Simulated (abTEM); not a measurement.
# TiB₂ seen along [100] in a scanning transmission electron microscope

TiB₂ in the hexagonal space group P6/mmm; a = 3.033 Å and c = 3.223 Å. Multislice simulation (abTEM) with 300 keV electrons focused to a probe of 25 mrad half-angle, through 30 Å of crystal along [100], averaged over 2 snapshots of vibrating atoms. The potential is that of free atoms plus the change by bonding from a density by PBE in GPAW (a 550 eV cutoff and 9 × 9 × 7 k-points). The annular bright-field detector collects from 12 to 25 mrad. Columns that are equal by symmetry are averaged. Symbols in the lower left quarter mark the atom columns.

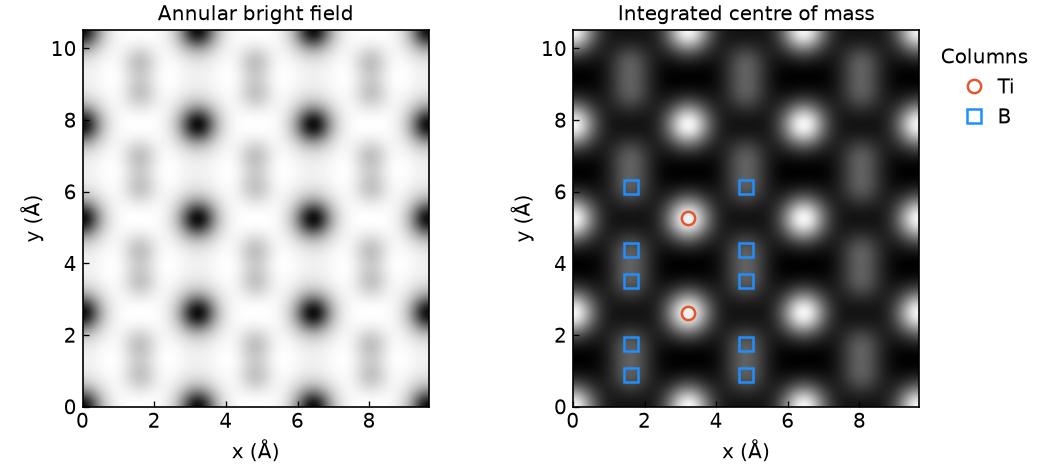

In the annular bright field atoms are dark: the Ti column lies about 27 % under the open gap and B about 6 %. The integrated centre-of-mass signal is built from the deflection of the beam and is bright on the atoms; here the Ti column is the brightest and B the faintest of the columns. Some neighbouring columns of the same kind lie only 0.88 Å apart and run together in the picture.

Cost of the run (abTEM, STEM image, TiB2): 5.3 min of wall time on 1 thread of Intel Xeon at 2.80GHz (Skylake/Cascade Lake), shared host.
